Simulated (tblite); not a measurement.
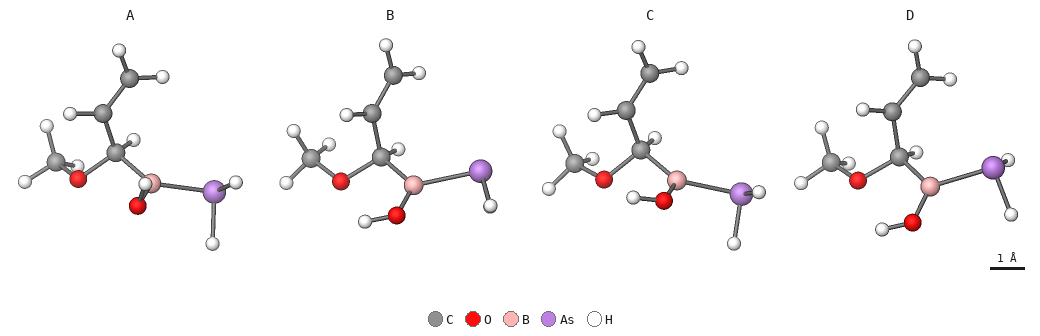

4 geometries from one relaxation of C4H10AsBO2, in shuffled order. Style: ball-and-stick. Shown at a tilt.

These are results of GFN2-xTB geometry optimisation, gas phase in tblite, not measurements. 

Question: Put them in the order of the run, from the start to the converged end.

Answer: A, C, B, D. They are steps 0, 63, 87, 159, at +1.423 eV, +0.254 eV, +0.088 eV relative to the last. The atom that moves furthest after the best rigid fit is an H atom (2.54 Å). By element the largest moves are H 2.54 Å, As 1.69 Å, O 0.64 Å, C 0.56 Å, B 0.31 Å. Some distances before and after: B–O 1.467 → 1.326 Å, As–H 1.559 → 1.498 Å, C–O 1.398 → 1.430 Å, C–O 1.430 → 1.404 Å. Among the angles between lasting bonds that change: B–O–H 104.1° → 115.7°, C–C–H 118.3° → 114.4°, B–C–H 106.6° → 110.5°. Among other motions, groups turn about B–O by about 90°, As–B by about 90°, B–C by about 55°. After 159 geometry steps the energy has fallen by 1.423 eV.

Run time: the GFN2-xTB geometry optimisation behind this (18 atoms in its input) needed 1.3 s on one thread of Intel Xeon Platinum 8488C, with a peak memory of 0.18 GiB. The host was shared with other jobs.
